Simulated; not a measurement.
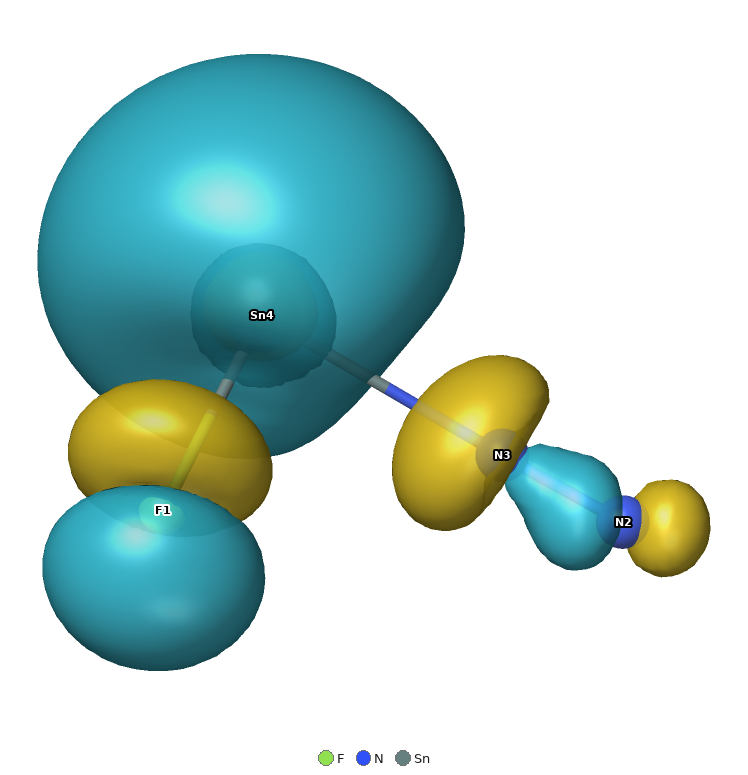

Figure. FN2Sn (SMILES [N-]=[N][Sn][F]) (charge −1). The HOMO−1 at ±0.08 Å⁻³ᐟ² (yellow and cyan are the two phases), seen at a tilt.

Geometry: B3LYP-D3(BJ)/def2-SVPD; core potentials replace the inner electrons of Sn; the highest occupied orbital lies above zero, a sign that basis and functional describe the outermost electron poorly.

The calculation used an electronic-structure code, isolated molecule in a Gaussian basis; Kohn-Sham density functional theory, functional PBE0.

Q: What is the character of this orbital?

A: It lies mainly on Sn4 (about 65 %) and F1 (about 30 %); it is symmetric in the molecular plane (an in-plane orbital: σ, lone-pair or in-plane π type). Its energy is −3.59 eV.

The run behind this (4 atoms in its input) took 5.1 s (wall time) on one thread of Arm Neoverse V2. The host was shared with other jobs. The program was a development build.
